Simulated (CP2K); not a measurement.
**BiCl3 (bismuth trichloride): PM3**

Aim: the energy difference between two shapes of BiCl3 (bismuth trichloride) at PM3, from 2 runs. 

The calculation is run with CP2K 2026.2.

1 further run of the same task is left out (set aside as unsound or not needed).

## Step 1: The molecule

BiCl3 has 4 atoms, charge 0, and is taken as a singlet. As SMILES, `[Cl][Bi]([Cl])[Cl]`. The shape is that of a PBE0-D4/def2-TZVP optimisation.

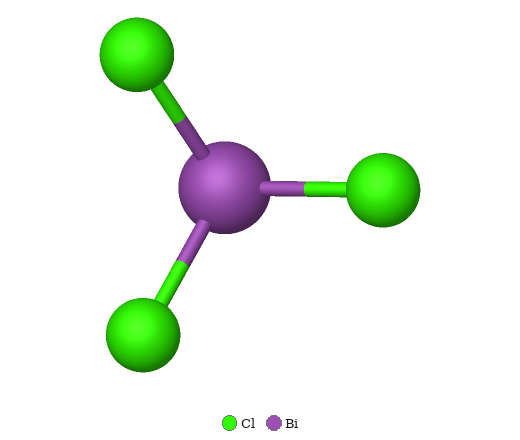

The structure, seen from a chosen angle (chlorine green, bismuth purple).

## Step 2: Energy and gradient at PM3

The input, calc.inp:

```
&GLOBAL
  PROJECT calc
  RUN_TYPE ENERGY_FORCE
  PRINT_LEVEL MEDIUM
&END GLOBAL

&FORCE_EVAL
  METHOD QUICKSTEP
  &DFT
    # Quickstep
    &QS
      METHOD PM3
      EPS_DEFAULT 1.0E-10
      &SE
        &COULOMB
          CUTOFF [angstrom] 50
          RC_RANGE [angstrom] 0
        &END COULOMB
        &EXCHANGE
          CUTOFF [angstrom] 50
          RC_RANGE [angstrom] 0
        &END EXCHANGE
      &END SE
    &END QS
    # no periodic images
    &POISSON
      PERIODIC NONE
      POISSON_SOLVER ANALYTIC
    &END POISSON
    # self-consistent field
    &SCF
      SCF_GUESS ATOMIC
      EPS_SCF 1.0E-06
      MAX_SCF 80
      ADDED_MOS 4
      &DIAGONALIZATION
        ALGORITHM STANDARD
      &END DIAGONALIZATION
      &MIXING
        METHOD DIRECT_P_MIXING
        ALPHA 0.4
      &END MIXING
    &END SCF
    # extra output
    &PRINT
      &MOMENTS
        PERIODIC F
        REFERENCE COM
        MAX_MOMENT 1
      &END MOMENTS
      &MO ON
        ENERGIES T
        OCCUPATION_NUMBERS T
        NDIGITS 6
        &EACH
          QS_SCF 0
        &END EACH
        ADD_LAST NUMERIC
      &END MO
      &HIRSHFELD OFF
      &END HIRSHFELD
    &END PRINT
  &END DFT
  &SUBSYS
    # box in angstrom
    &CELL
      ABC 13.9 15.6 15.2
      PERIODIC NONE
    &END CELL
    &COORD
      Cl     7.876550     8.500350     9.194550
      Bi     6.023450     7.935150     7.737950
      Cl     7.027150     6.021950     6.639150
      Cl     6.440550     9.578050     6.005450
    &END COORD
  &END SUBSYS
  # extra output
  &PRINT
    &FORCES ON
    &END FORCES
  &END PRINT
&END FORCE_EVAL
```

Launch:

```sh
$ OMP_NUM_THREADS=1 cp2k.psmp calc.inp > calc.out
```

The program printed:

```text
CP2K| version string:                                       CP2K version 2026.2
 CP2K| Input file name                                                  calc.inp

 GLOBAL| Basis set file name                                           BASIS_SET
 GLOBAL| Potential file name                                           POTENTIAL
 GLOBAL| Coordinate file name                                      __STD_INPUT__
 GLOBAL| Method name                                                        CP2K
 GLOBAL| Project name                                                       calc
 GLOBAL| Run type                                                   ENERGY_FORCE
 GLOBAL| FFT library                                                       FFTW3
 GLOBAL| Diagonalization library                                       ScaLAPACK
 GLOBAL| Global print level                                               MEDIUM
 GLOBAL| Total number of message passing processes                             1
 GLOBAL| Number of threads for this process                                    1
 GLOBAL| CPU model name                                                  UNKNOWN

 CELL| Volume [angstrom^3]:                                          3295.968000
 CELL| Vector a [angstrom]:      13.900     0.000     0.000   |a| =    13.900000
 CELL| Vector b [angstrom]:       0.000    15.600     0.000   |b| =    15.600000
 CELL| Vector c [angstrom]:       0.000     0.000    15.200   |c| =    15.200000
 CELL| Angle (b,c), alpha [degree]:                                    90.000000
 CELL| Angle (a,c), beta  [degree]:                                    90.000000
 CELL| Angle (a,b), gamma [degree]:                                    90.000000
 CELL| Numerically orthorhombic:                                             YES
 CELL| Periodicity                                                          NONE

 GENERATE|  Preliminary Number of Bonds generated:                             0
 GENERATE|  Achieved consistency in connectivity generation.

                                   2008 - 2015

 SEMIEMPIRICAL|                             Coulomb Integral cutoff/taper values
 SEMIEMPIRICAL| Cutoff [a.u.]                                             94.486
 SEMIEMPIRICAL| Taper  [a.u.]                                             94.486
 SEMIEMPIRICAL| Range  [a.u.]                                              0.000

 SEMIEMPIRICAL|                            Exchange Integral cutoff/taper values
 SEMIEMPIRICAL| Cutoff [a.u.]                                             94.486
 SEMIEMPIRICAL| Taper  [a.u.]                                             94.486
 SEMIEMPIRICAL| Range  [a.u.]                                              0.000

 *** WARNING in qs_environment.F:2210 :: More added MOs requested than     ***
 *** available. The full set of unoccupied MOs will be used. Use           ***
 *** 'ADDED_MOS -1' to always use all available MOs and to get rid of this ***
 *** warning.                                                              ***

 ATOMIC KIND INFORMATION

  1. Atomic kind: Cl                                    Number of atoms:       3

     Orbital Basis Set                                           Chlorine_STO-6G

       Number of orbital shell sets:                                           2
       Number of orbital shells:                                               2
       Number of primitive Cartesian functions:                               12
       Number of Cartesian basis functions:                                    4
       Number of spherical basis functions:                                    4
       Norm type:                                                              2

     AE Potential information for                                       Chlorine
       Gaussian exponent of the core charge distribution:               2.040608
       Electronic configuration (s p d ...):                       2   5   0   0

  2. Atomic kind: Bi                                    Number of atoms:       1

     Orbital Basis Set                                            Bismuth_STO-6G

       Number of orbital shell sets:                                           2
       Number of orbital shells:                                               2
       Number of primitive Cartesian functions:                               12
       Number of Cartesian basis functions:                                    4
       Number of spherical basis functions:                                    4
       Norm type:                                                              2

     AE Potential information for                                        Bismuth
       Gaussian exponent of the core charge distribution:               0.938262
       Electronic configuration (s p d ...):                       2   3   0   0

 MOLECULE KIND INFORMATION

 All atoms are their own molecule, skipping detailed information

 TOTAL NUMBERS AND MAXIMUM NUMBERS

  Total number of            - Atomic kinds:                                   2
                             - Atoms:                                          4
                             - Shell sets:                                     8
                             - Shells:                                         8
                             - Primitive Cartesian functions:                 48
                             - Cartesian basis functions:                     16
                             - Spherical basis functions:                     16

  Maximum angular momentum of the orbital basis functions:                     1

 MODULE QUICKSTEP: ATOMIC COORDINATES IN ANGSTROM

   Atom Kind Element         X             Y             Z       Z(eff)     Mass
      1    1 Cl   17      7.876550      8.500350      9.194550   7.0000  35.4530
      2    2 Bi   83      6.023450      7.935150      7.737950   5.0000 208.9804
      3    1 Cl   17      7.027150      6.021950      6.639150   7.0000  35.4530
      4    1 Cl   17      6.440550      9.578050      6.005450   7.0000  35.4530

 SCF PARAMETERS         Density guess:                                    ATOMIC
                        --------------------------------------------------------
                        max_scf:                                              80
                        max_scf_history:                                       0
                        max_diis:                                              4
                        --------------------------------------------------------
                        eps_scf:                                        1.00E-06
                        eps_scf_history:                                0.00E+00
                        eps_diis:                                       1.00E-01
                        eps_eigval:                                     1.00E-05
                        --------------------------------------------------------
                        level_shift [a.u.]:                             0.000000
                        added MOs                                         3    0
                        --------------------------------------------------------
                        Mixing method:                           DIRECT_P_MIXING
                        --------------------------------------------------------
                        No outer SCF

 PW_GRID| Information for grid number                                          1
 PW_GRID| Cutoff [a.u.]                                                      1.0
 PW_GRID| spherical cutoff:                                                   NO
 PW_GRID|   Bounds   1             -6       5                Points:          12
 PW_GRID|   Bounds   2             -7       7                Points:          15
 PW_GRID|   Bounds   3             -7       7                Points:          15
 PW_GRID| Volume element (a.u.^3)   8.238         Volume (a.u.^3)     22242.2948
 PW_GRID| Grid span                                                    FULLSPACE

 POISSON| Solver                                                        ANALYTIC
 POISSON| Periodicity                                                       NONE

 Extrapolation method: initial_guess

 Number of electrons:                                                         26
 Number of occupied orbitals:                                                 13
 Number of molecular orbitals:                                                16

 Number of orbital functions:                                                 16
 Number of independent orbital functions:                                     16

 SCF WAVEFUNCTION OPTIMIZATION

  Step     Update method      Time    Convergence         Total energy    Change
  ------------------------------------------------------------------------------
     1 P_Mix/Diag. 0.40E+00    0.0     1.06798183       -36.4839653746 -3.65E+01
     2 P_Mix/Diag. 0.40E+00    0.0     0.44341668       -37.4598253484 -9.76E-01
     3 P_Mix/Diag. 0.40E+00    0.0     0.26421505       -38.0506183882 -5.91E-01
     4 P_Mix/Diag. 0.40E+00    0.0     0.18130400       -38.4281482547 -3.78E-01
     5 P_Mix/Diag. 0.40E+00    0.0     0.11695636       -38.6678594627 -2.40E-01
     6 P_Mix/Diag. 0.40E+00    0.0     0.07348193       -38.8173959654 -1.50E-01
     7 DIIS/Diag.  0.24E-02    0.0     0.06245027       -38.9094234823 -9.20E-02
     8 DIIS/Diag.  0.87E-03    0.0     0.00431158       -39.0516843879 -1.42E-01
     9 DIIS/Diag.  0.19E-02    0.0     0.00220869       -39.0516443021  4.01E-05
    10 DIIS/Diag.  0.14E-02    0.0     0.00746582       -39.0516545150 -1.02E-05
    11 DIIS/Diag.  0.14E-03    0.0     0.00059554       -39.0516925229 -3.80E-05
    12 DIIS/Diag.  0.95E-05    0.0     0.00003657       -39.0516929545 -4.32E-07
    13 DIIS/Diag.  0.60E-05    0.0     0.00004272       -39.0516929585 -3.99E-09
    14 DIIS/Diag.  0.92E-06    0.0     0.00000377       -39.0516929599 -1.39E-09
    15 DIIS/Diag.  0.43E-06    0.0     0.00000246       -39.0516929599 -1.95E-11
    16 DIIS/Diag.  0.17E-06    0.0     0.00000040       -39.0516929600 -5.24E-12

  *** SCF run converged in    16 steps ***

  Core-core repulsion energy [eV]:                           1062.03895131483318
  Core Hamiltonian energy [eV]:                             -1617.80842907771466
  Two-electron integral energy [eV]:                        -1013.76225923766094
  Electronic energy [eV]:                                   -2124.68955869654474

  Total energy [eV]:                                        -1062.65060738171201

  Atomic reference energy [eV]:                              1060.80625229715815
  Heat of formation [kcal/mol]:                               -42.53184201614834

 MO| EIGENVALUES AND OCCUPATION NUMBERS
 MO|
 MO|  Index      Eigenvalue [a.u.]        Eigenvalue [eV]             Occupation
 MO|      1              -2.008861             -54.663891               2.000000
 MO|      2              -2.008849             -54.663558               2.000000
 MO|      3              -2.002052             -54.478610               2.000000
 MO|      4              -0.497238             -13.530537               2.000000
 MO|      5              -0.468198             -12.740308               2.000000
 MO|      6              -0.468192             -12.740141               2.000000
 MO|      7              -0.452889             -12.323738               2.000000
 MO|      8              -0.399490             -10.870677               2.000000
 MO|      9              -0.399488             -10.870634               2.000000
 MO|     10              -0.397681             -10.821450               2.000000
 MO|     11              -0.389746             -10.605530               2.000000
 MO|     12              -0.389744             -10.605482               2.000000
 MO|     13              -0.387586             -10.546749               2.000000
 MO|     14              -0.080142              -2.180785               0.000000
 MO|     15              -0.056762              -1.544579               0.000000
 MO|     16              -0.056750              -1.544255               0.000000
 MO| Sum:                                                              26.000000
 MO| E(Fermi):           -0.387586 a.u.        -10.546749 eV
 MO| Band gap:            0.307444 a.u.          8.365964 eV

 POPULATION ANALYSIS

  # Atom   Element   Kind        Atomic population                    Net charge
       1      Cl        1                 7.315288                     -0.315288
       3      Cl        1                 7.315270                     -0.315270
       4      Cl        1                 7.315272                     -0.315272
       2      Bi        2                 4.054170                      0.945830
 # Total charge                          26.000000                      0.000000

 SE_DIPOLE| Dipole type                                             non-periodic
 SE_DIPOLE| Moment [a.u.]           2.11528654       0.19055963      -0.88815294
 SE_DIPOLE| Moment [Debye]          5.37652158       0.48435422      -2.25745939
 SE_DIPOLE| Derivative [a.u.]       0.00000000       0.00000000       0.00000000

 ENERGY| Total FORCE_EVAL ( QS ) energy [hartree]            -39.051692959955133

 FORCES| Atomic forces [hartree/bohr]
 FORCES|   Atom     x               y               z               |f|
 FORCES|      1 -2.52976138E-04  1.40098277E-04  1.01876439E-03   1.05901149E-03
 FORCES|      2  1.69286574E-03  1.49000698E-04 -7.10302054E-04   1.84188073E-03
 FORCES|      3 -6.00060945E-04 -8.75780646E-04 -2.27541632E-05   1.06187694E-03
 FORCES|      4 -8.39828654E-04  5.86681670E-04 -2.85708177E-04   1.06354911E-03
 FORCES| Sum     2.49800181E-16 -1.66533454E-16  1.66533454E-16
 FORCES| Total atomic force                                       3.43317510E-16

 MEMORY| Estimated peak process memory [MiB]                                 138

 -------------------------------------------------------------------------------
 ----                             MULTIGRID INFO                            ----
 -------------------------------------------------------------------------------
 total grid count     :           600              cutoff [a.u.]            1.00

 -------------------------------------------------------------------------------
 -                                                                             -
 -                                T I M I N G                                  -
 -                                                                             -
 -------------------------------------------------------------------------------
 SUBROUTINE                       CALLS  ASD         SELF TIME        TOTAL TIME
                                MAXIMUM       AVERAGE  MAXIMUM  AVERAGE  MAXIMUM
 CP2K                                 1  1.0    0.003    0.003    0.029    0.029
 qs_forces                            1  2.0    0.000    0.000    0.023    0.023
 qs_energies                          1  3.0    0.000    0.000    0.022    0.022
 scf_env_do_scf                       1  4.0    0.000    0.000    0.020    0.020
 scf_env_do_scf_inner_loop           16  5.0    0.001    0.001    0.020    0.020
 qs_scf_new_mos                      16  6.0    0.000    0.000    0.015    0.015
 calculate_dm_sparse                 16  7.0    0.000    0.000    0.009    0.009
 cp_dbcsr_plus_fm_fm_t               16  8.0    0.000    0.000    0.009    0.009
 dbcsr_multiply_generic              16  9.0    0.000    0.000    0.007    0.007
 rebuild_ks_matrix                   17  6.8    0.000    0.000    0.004    0.004
 build_se_fock_matrix                17  7.8    0.000    0.000    0.004    0.004
 qs_ks_update_qs_env                 16  6.0    0.000    0.000    0.004    0.004
 make_m2s                            32 10.0    0.000    0.000    0.004    0.004
 build_fock_matrix_coulomb           17  8.8    0.001    0.001    0.003    0.003
 qs_init_subsys                       1  2.0    0.001    0.001    0.003    0.003
 -------------------------------------------------------------------------------

 -------------------------------------------------------------------------------
```

Run time: 0.26 s. Hardware: 1 thread of Arm Neoverse V1, shared host.

(Continued in part 2 of 2.)
